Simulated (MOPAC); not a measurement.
Frequency calculation, with input and output: CH4B2F2 (part 1 of 2)

The run: frequency calculation of CH4B2F2. Method and program: MNDO, closed shell (MOPAC 23.2.5).

The geometry was optimised with MNDO.

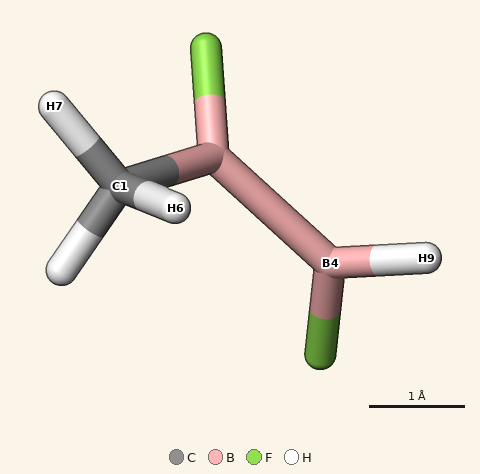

*The input geometry (stick view, seen at a tilt; atoms are numbered from 1 in the order of the input).*

Bond lengths as drawn: B–B 1.70 Å, B–C 1.58 Å, B–F 1.30 to 1.31 Å, B–H 1.18 Å and C–H 1.11 Å.

## Input (calc.mop)
```
MNDO FORCE THERMO(200,400,100) PRECISE THREADS=1 AUX(PRECISION=6)
CH4B2F2 charge 0
CB(F)BF
C 0.000000 1 0.000000 1 0.000000 1
B 1.575261 1 0.000000 1 0.000000 1
F 2.227632 1 1.135246 1 0.000000 1
B 2.414433 1 -1.479352 1 0.094928 1
F 2.823864 1 -2.174899 1 -0.925983 1
H -0.369273 1 -0.582156 1 0.869331 1
H -0.453392 1 1.009651 1 0.046744 1
H -0.356884 1 -0.494507 1 -0.927658 1
H 2.597316 1 -1.945663 1 1.161872 1
```

Run as:
```bash
mopac calc.mop
```

## Log
```
MOPAC v23.2.5
MNDO CALCULATION RESULTS

 *  MNDO       - The MNDO Hamiltonian to be used
 *  PRECISE    - TIGHTER CRITERIA TO BE USED
 *  FORCE      - FORCE CALCULATION SPECIFIED
 *  THREADS=1  - MULTI-THREADING NOT USED
 *  AUX        - OUTPUT AUXILIARY INFORMATION
 *  THERMO     - THERMODYNAMIC QUANTITIES TO BE CALCULATED
MNDO FORCE THERMO(200,400,100) PRECISE THREADS=1 AUX(PRECISION=6)
 CH4B2F2 charge 0
 CB(F)BF
   ATOM   CHEMICAL          X               Y               Z
  NUMBER   SYMBOL      (ANGSTROMS)     (ANGSTROMS)     (ANGSTROMS)

     1       C          0.00000000  *   0.00000000  *   0.00000000  *
     2       B          1.57526100  *   0.00000000  *   0.00000000  *
     3       F          2.22763200  *   1.13524600  *   0.00000000  *
     4       B          2.41443300  *  -1.47935200  *   0.09492800  *
     5       F          2.82386400  *  -2.17489900  *  -0.92598300  *
     6       H         -0.36927300  *  -0.58215600  *   0.86933100  *
     7       H         -0.45339200  *   1.00965100  *   0.04674400  *
     8       H         -0.35688400  *  -0.49450700  *  -0.92765800  *
     9       H          2.59731600  *  -1.94566300  *   1.16187200  *

          CARTESIAN COORDINATES

    NO.       ATOM           X           Y           Z

     1         C          0.0000      0.0000      0.0000
     2         B          1.5753      0.0000      0.0000
     3         F          2.2276      1.1352      0.0000
     4         B          2.4144     -1.4794      0.0949
     5         F          2.8239     -2.1749     -0.9260
     6         H         -0.3693     -0.5822      0.8693
     7         H         -0.4534      1.0097      0.0467
     8         H         -0.3569     -0.4945     -0.9277
     9         H          2.5973     -1.9457      1.1619

           Empirical Formula: C H4 B2 F2  =     9 atoms

      MOLECULAR POINT GROUP   :   C1

      RHF CALCULATION, NO. OF DOUBLY OCCUPIED LEVELS = 14

          HEAT OF FORMATION =    -179.570031 KCALS/MOLE

          CARTESIAN COORDINATE DERIVATIVES

   NUMBER  ATOM         X            Y            Z

     1       C      0.041500    -0.008861    -0.007032
     2       B     -0.054862     0.000580     0.063050
     3       F      0.048060     0.033720    -0.039247
     4       B      0.026655    -0.025674    -0.021279
     5       F     -0.030418     0.023967     0.020128
     6       H     -0.019242    -0.009052    -0.032452
     7       H     -0.021332    -0.015629    -0.010588
     8       H      0.005921     0.011418     0.031640
     9       H      0.003718    -0.010470    -0.004220

 DIPOLE           X         Y         Z       TOTAL
 POINT-CHG.    -1.087    -0.182     0.439     1.186
 HYBRID         0.018    -0.058    -0.036     0.070
 SUM           -1.069    -0.240     0.403     1.167

          GRADIENT NORM =   0.14551

          MOLECULAR WEIGHT =   75.66

          ROTATIONAL CONSTANTS IN CM(-1)

          A =    0.25799641   B =    0.10106623   C =    0.07904795

           PRINCIPAL MOMENTS OF INERTIA IN UNITS OF 10**(-40)*GRAM-CM**2

          A =      108.5005   B =      276.9743   C =      354.1237

          ORIENTATION OF MOLECULE IN FORCE CALCULATION

    NO.       ATOM         X         Y         Z

     1          C      -1.8574    0.4992    0.2036
     2          B      -0.2821    0.4992    0.2036
     3          F       0.3703    1.6345    0.2036
     4          B       0.5571   -0.9801    0.2986
     5          F       0.9665   -1.6757   -0.7224
     6          H      -2.2266   -0.0829    1.0730
     7          H      -2.3108    1.5089    0.2504
     8          H      -2.2143    0.0047   -0.7240
     9          H       0.7399   -1.4464    1.3655

    FIRST DERIVATIVES WILL BE USED IN THE CALCULATION OF SECOND DERIVATIVES

          ESTIMATED TIME TO COMPLETE CALCULATION =        0.84 SECONDS

    FOR POINT-GROUP C1   THERE ARE   1 UNIQUE SYMMETRY FUNCTIONS.

 STEP:   1 TIME =     0.01 SECS, INTEGRAL =      0.01 TIME LEFT: 172799.98
 STEP:   2 TIME =     0.01 SECS, INTEGRAL =      0.02 TIME LEFT: 172799.97
 STEP:   3 TIME =     0.01 SECS, INTEGRAL =      0.04 TIME LEFT: 172799.96
 STEP:   4 TIME =     0.01 SECS, INTEGRAL =      0.05 TIME LEFT: 172799.95
 STEP:   5 TIME =     0.01 SECS, INTEGRAL =      0.05 TIME LEFT: 172799.94
 STEP:   6 TIME =     0.01 SECS, INTEGRAL =      0.07 TIME LEFT: 172799.93
 STEP:   7 TIME =     0.01 SECS, INTEGRAL =      0.07 TIME LEFT: 172799.92
 STEP:   8 TIME =     0.01 SECS, INTEGRAL =      0.08 TIME LEFT: 172799.91
 STEP:   9 TIME =     0.01 SECS, INTEGRAL =      0.09 TIME LEFT: 172799.90
 STEP:  10 TIME =     0.01 SECS, INTEGRAL =      0.10 TIME LEFT: 172799.89
 STEP:  11 TIME =     0.01 SECS, INTEGRAL =      0.11 TIME LEFT: 172799.88
 STEP:  12 TIME =     0.01 SECS, INTEGRAL =      0.12 TIME LEFT: 172799.87
 STEP:  13 TIME =     0.01 SECS, INTEGRAL =      0.13 TIME LEFT: 172799.86
 STEP:  14 TIME =     0.01 SECS, INTEGRAL =      0.14 TIME LEFT: 172799.85
 STEP:  15 TIME =     0.01 SECS, INTEGRAL =      0.15 TIME LEFT: 172799.84
 STEP:  16 TIME =     0.01 SECS, INTEGRAL =      0.16 TIME LEFT: 172799.83
 STEP:  17 TIME =     0.01 SECS, INTEGRAL =      0.17 TIME LEFT: 172799.82
 STEP:  18 TIME =     0.01 SECS, INTEGRAL =      0.18 TIME LEFT: 172799.81
 STEP:  19 TIME =     0.01 SECS, INTEGRAL =      0.19 TIME LEFT: 172799.80
 STEP:  20 TIME =     0.01 SECS, INTEGRAL =      0.20 TIME LEFT: 172799.79
 STEP:  21 TIME =     0.01 SECS, INTEGRAL =      0.21 TIME LEFT: 172799.78
 STEP:  22 TIME =     0.01 SECS, INTEGRAL =      0.22 TIME LEFT: 172799.77
 STEP:  23 TIME =     0.01 SECS, INTEGRAL =      0.23 TIME LEFT: 172799.76
 STEP:  24 TIME =     0.01 SECS, INTEGRAL =      0.24 TIME LEFT: 172799.75
 STEP:  25 TIME =     0.01 SECS, INTEGRAL =      0.25 TIME LEFT: 172799.74
 STEP:  26 TIME =     0.01 SECS, INTEGRAL =      0.27 TIME LEFT: 172799.73
 STEP:  27 TIME =     0.01 SECS, INTEGRAL =      0.28 TIME LEFT: 172799.71

(To convert to Hartree/Bohr^2, multiply by (10^(-21) x N x a0^2)/(4.184 x 627.51) =  0.0642)

           FORCE MATRIX IN MILLIDYNES/ANGSTROM

                  C  1       B  2       F  3       B  4       F  5       H  6
 ------------------------------------------------------------------------------
     C    1  14.513474
     B    2   3.777501  14.875702
     F    3   0.942577  10.364237  11.523471
     B    4   0.398564   3.048011   0.715013  15.084551
     F    5   0.103472   0.626422   0.127304  10.869254  11.854493
     H    6   5.256849   0.505715   0.085976   0.040598   0.010389   6.080987
     H    7   5.310621   0.521663   0.034451   0.066003   0.027324   0.587393
     H    8   5.238229   0.507426   0.085698   0.034778   0.015638   0.591966
     H    9   0.074482   0.385229   0.106758   4.150362   0.849686   0.011672

                  H  7       H  8       H  9
 ------------------------------------------
     H    7   6.121937
     H    8   0.587192   6.065136
     H    9   0.018007   0.007008   4.595886

          HEAT OF FORMATION =    -179.570031 KCALS/MOLE

          ZERO POINT ENERGY      40.315 KCAL/MOL

           NORMAL COORDINATE ANALYSIS (Total motion = 1 Angstrom)

   Root No.       1         2         3         4         5         6         7         8

                 1 A       2 A       3 A       4 A       5 A       6 A       7 A       8 A

                  59.0     107.1     265.1     286.7     436.3     588.3     752.2     887.9

           1    0.0042   -0.0323    0.0273   -0.0430   -0.0471   -0.0480    0.0733    0.0444
           2   -0.0067    0.0512   -0.0620    0.0609   -0.0529   -0.0067   -0.0088    0.0387
           3   -0.0017    0.0514   -0.0310   -0.0142    0.0025    0.0164    0.0219    0.0011
           4    0.0042   -0.0324    0.0222   -0.0393   -0.0462   -0.0313    0.0147   -0.0201
           5    0.0025   -0.0182   -0.0139   -0.0420    0.0289    0.0474   -0.0477    0.0055
           6    0.0031    0.0006    0.0772    0.0230   -0.0663    0.1137    0.0176   -0.0031
           7   -0.0031    0.0150    0.0357   -0.0039    0.0863    0.0344   -0.0301   -0.0148
           8    0.0067   -0.0451   -0.0240   -0.0616   -0.0486    0.0161   -0.0413   -0.0056
           9   -0.0109   -0.0474   -0.0519   -0.0052    0.0195   -0.0213   -0.0026    0.0008
          10    0.0138   -0.0760   -0.0152    0.0763   -0.0292   -0.0084   -0.0421   -0.0641
          11    0.0086   -0.0443   -0.0250    0.0145    0.0781    0.0133    0.0808   -0.0422
          12    0.0071    0.0007    0.0927    0.0243   -0.0259   -0.0502   -0.0584    0.0012
          13   -0.0129    0.0851   -0.0606    0.0002   -0.0090    0.0246   -0.0069    0.0121
          14   -0.0091    0.0443    0.1062    0.0185    0.0263   -0.0416    0.0126    0.0045
          15    0.0084    0.0051   -0.0156   -0.0093    0.0246   -0.0096    0.0189   -0.0009
          16   -0.0160   -0.0354   -0.0331   -0.1177    0.0867   -0.2086   -0.1153    0.1775
          17   -0.2537    0.0027   -0.0641    0.1010   -0.1007   -0.0242    0.0379   -0.0492
          18   -0.1772    0.0170   -0.0592   -0.0206    0.0312   -0.0714   -0.0340    0.0067
          19   -0.0010    0.0157   -0.0197    0.0376   -0.1334   -0.1303    0.1719   -0.1705
          20   -0.0218    0.0687   -0.0809    0.0991   -0.0967   -0.0406    0.0430   -0.0649
          21    0.2750    0.1412   -0.0933   -0.0417    0.0534   -0.1092   -0.0549   -0.0022
          22    0.0301   -0.0802    0.1389   -0.0500   -0.0810    0.2089    0.1612    0.1684
          23    0.2532    0.1375   -0.0941    0.0798   -0.0828   -0.0494    0.0254   -0.0459
          24   -0.1518    0.0234   -0.0594   -0.0212    0.0328   -0.0687   -0.0375   -0.0090
          25    0.0453   -0.2395   -0.0176    0.3149    0.0397    0.0161   -0.0976    0.2483
          26    0.0290   -0.1332   -0.1557    0.1007    0.1833    0.0236    0.1834    0.1123
          27    0.0107   -0.0103    0.0317    0.0196    0.0100   -0.0461   -0.0040    0.0145

   Root No.       9        10        11        12        13        14        15        16

                 9 A      10 A      11 A      12 A      13 A      14 A      15 A      16 A

                 965.8     967.1    1184.0    1277.5    1404.2    1433.1    1442.4    1680.6

           1   -0.0007    0.0177   -0.0614    0.0353   -0.0514   -0.0131   -0.0639   -0.0368
           2    0.0468    0.0204    0.0213   -0.0146   -0.0434    0.0077    0.0230   -0.0085
           3    0.0246   -0.0591   -0.0069   -0.0032   -0.0029   -0.0432    0.0094    0.0036
           4   -0.0071   -0.0125    0.1188   -0.0913    0.0090    0.0030    0.0122    0.1728
           5   -0.0058   -0.0012   -0.0713    0.0479   -0.0075   -0.0030   -0.0142    0.2209
           6   -0.0378    0.0949    0.0212    0.0090    0.0001   -0.0008    0.0006   -0.0092
           7   -0.0131   -0.0113    0.0018    0.0050    0.0021    0.0002    0.0015   -0.0705
           8   -0.0252   -0.0216    0.0154   -0.0021    0.0037    0.0010    0.0058   -0.1229
           9    0.0044   -0.0117   -0.0023   -0.0005   -0.0001    0.0001   -0.0001    0.0016
          10    0.0677    0.0156   -0.0117    0.0367   -0.0028   -0.0009   -0.0028   -0.0852
          11    0.0245    0.0443   -0.0225   -0.0468   -0.0003    0.0006   -0.0001    0.1141
          12    0.0110   -0.0267   -0.0034    0.0497   -0.0018   -0.0006   -0.0036    0.1550
          13   -0.0120   -0.0004   -0.0008    0.0057   -0.0002   -0.0001   -0.0007    0.0395
          14   -0.0016   -0.0109    0.0096   -0.0106    0.0011    0.0003    0.0017   -0.0615
          15   -0.0006    0.0021   -0.0131   -0.0455    0.0011    0.0004    0.0021   -0.0902
          16    0.0482    0.3266   -0.0213    0.0415    0.2195   -0.0985    0.2094   -0.0299
          17   -0.0429   -0.0226   -0.0087    0.0023    0.2344    0.1619   -0.2512   -0.0030
          18   -0.0153    0.0628   -0.0077    0.0120    0.2748    0.0451   -0.0686   -0.0081
          19   -0.2327   -0.0609   -0.2163    0.1413    0.0587    0.0562    0.2806    0.0429
          20   -0.0641   -0.0240   -0.0563    0.0372    0.0152    0.0112    0.1549    0.0291
          21   -0.0335    0.0812    0.0053    0.0084    0.0062    0.4262   -0.0779   -0.0036
          22    0.2352   -0.1844   -0.0759    0.0274    0.2259    0.1715    0.1511   -0.0125
          23   -0.0427   -0.0118   -0.0099   -0.0013    0.2556   -0.2623   -0.1690    0.0005
          24   -0.0304    0.0497    0.0181   -0.0070   -0.2467    0.0516    0.0303    0.0053
          25   -0.2202   -0.1058   -0.1228   -0.2454    0.0055    0.0031    0.0045    0.0835
          26   -0.1044   -0.0355    0.3550    0.3638    0.0047   -0.0022    0.0038   -0.0434
          27    0.0026   -0.0386    0.1653    0.2603   -0.0008   -0.0027   -0.0028    0.0689

   Root No.      17        18        19        20        21

                17 A      18 A      19 A      20 A      21 A

                1730.6    2866.5    3261.0    3268.6    3336.5

           1   -0.0166    0.0000   -0.0000    0.0010    0.0246
           2   -0.0116    0.0003   -0.0062   -0.0503   -0.0028
           3   -0.0028   -0.0002   -0.0546    0.0057   -0.0011
           4    0.0846    0.0004   -0.0003   -0.0008    0.0024
           5    0.2039   -0.0011   -0.0003   -0.0019    0.0003
           6    0.0090    0.0001   -0.0015    0.0001    0.0000
           7   -0.0490   -0.0001    0.0000    0.0003   -0.0000
           8   -0.0865    0.0002    0.0001    0.0003   -0.0002
           9   -0.0016   -0.0002   -0.0001    0.0000   -0.0000
          10    0.0951   -0.0112   -0.0000   -0.0002    0.0000
          11   -0.1847    0.0296    0.0000    0.0001    0.0000
          12   -0.1813   -0.0760   -0.0001    0.0001   -0.0000
          13   -0.0416   -0.0007   -0.0000    0.0000    0.0000
          14    0.0739    0.0015    0.0000   -0.0000   -0.0000
          15    0.1030   -0.0007    0.0000   -0.0000   -0.0000
          16   -0.0194    0.0003   -0.1338    0.1121   -0.0945
          17    0.0071    0.0007   -0.2116    0.1544   -0.1672
          18   -0.0047   -0.0008    0.2882   -0.2604    0.2478
          19    0.0558   -0.0014   -0.0290   -0.1822   -0.1378
          20    0.0266   -0.0004    0.0624    0.3896    0.3347
          21    0.0027    0.0002   -0.0208    0.0216    0.0152
          22   -0.0234   -0.0002    0.1657    0.0644   -0.0857
          23    0.0036   -0.0003    0.2243    0.0671   -0.1342
          24    0.0040   -0.0001    0.4019    0.1689   -0.2503
          25   -0.0349    0.1316    0.0000    0.0001    0.0000
          26    0.1350   -0.3413   -0.0002    0.0002   -0.0001
          27   -0.0313    0.8344    0.0003   -0.0003    0.0001

           MASS-WEIGHTED COORDINATE ANALYSIS (NORMAL COORDINATES)

   Root No.       1         2         3         4         5         6         7         8

                 1 A       2 A       3 A       4 A       5 A       6 A       7 A       8 A

                  59.0     107.1     265.1     286.7     436.3     588.3     752.2     887.9

           1    0.0274   -0.1493    0.1134   -0.2296   -0.2218   -0.2473    0.3959    0.2850
           2   -0.0441    0.2364   -0.2571    0.3252   -0.2490   -0.0347   -0.0474    0.2485
           3   -0.0109    0.2371   -0.1288   -0.0757    0.0118    0.0845    0.1182    0.0072
           4    0.0258   -0.1420    0.0874   -0.1991   -0.2067   -0.1528    0.0753   -0.1222
           5    0.0158   -0.0799   -0.0546   -0.2127    0.1293    0.2317   -0.2446    0.0337
           6    0.0196    0.0028    0.3039    0.1167   -0.2963    0.5557    0.0903   -0.0192
           7   -0.0253    0.0873    0.1863   -0.0260    0.5114    0.2226   -0.2049   -0.1194
           8    0.0554   -0.2618   -0.1250   -0.4138   -0.2878    0.1042   -0.2808   -0.0451
           9   -0.0898   -0.2754   -0.2706   -0.0352    0.1155   -0.1377   -0.0177    0.0063
          10    0.0859   -0.3326   -0.0598    0.3868   -0.1304   -0.0411   -0.2160   -0.3901
          11    0.0532   -0.1938   -0.0984    0.0737    0.3488    0.0652    0.4145   -0.2571
          12    0.0444    0.0031    0.3647    0.1230   -0.1159   -0.2453   -0.2996    0.0073
          13   -0.1063    0.4939   -0.3163    0.0011   -0.0531    0.1594   -0.0471    0.0979
          14   -0.0753    0.2570    0.5542    0.1245    0.1556   -0.2694    0.0858    0.0365
          15    0.0692    0.0297   -0.0814   -0.0626    0.1460   -0.0621    0.1286   -0.0074
          16   -0.0303   -0.0473   -0.0398   -0.1821    0.1184   -0.3113   -0.1806    0.3298
          17   -0.4820    0.0036   -0.0770    0.1563   -0.1374   -0.0362    0.0594   -0.0914
          18   -0.3367    0.0227   -0.0711   -0.0319    0.0426   -0.1065   -0.0533    0.0124
          19   -0.0020    0.0210   -0.0236    0.0582   -0.1821   -0.1945    0.2692   -0.3169
          20   -0.0415    0.0919   -0.0973    0.1534   -0.1320   -0.0606    0.0674   -0.1206
          21    0.5226    0.1888   -0.1121   -0.0646    0.0729   -0.1630   -0.0859   -0.0041
          22    0.0571   -0.1072    0.1669   -0.0773   -0.1106    0.3117    0.2525    0.3129
          23    0.4811    0.1839   -0.1131    0.1234   -0.1130   -0.0737    0.0398   -0.0854
          24   -0.2884    0.0313   -0.0714   -0.0328    0.0448   -0.1025   -0.0587   -0.0167
          25    0.0861   -0.3202   -0.0212    0.4872    0.0541    0.0241   -0.1528    0.4614
          26    0.0552   -0.1781   -0.1871    0.1559    0.2501    0.0353    0.2872    0.2088
          27    0.0202   -0.0138    0.0381    0.0303    0.0137   -0.0688   -0.0062    0.0270

   Root No.       9        10        11        12        13        14        15        16

                 9 A      10 A      11 A      12 A      13 A      14 A      15 A      16 A

                 965.8     967.1    1184.0    1277.5    1404.2    1433.1    1442.4    1680.6
```

The MOPAC run behind this (9 atoms in its input) needed 0.34 s on one thread of Arm Neoverse N1. The host was shared, so the time is rough.
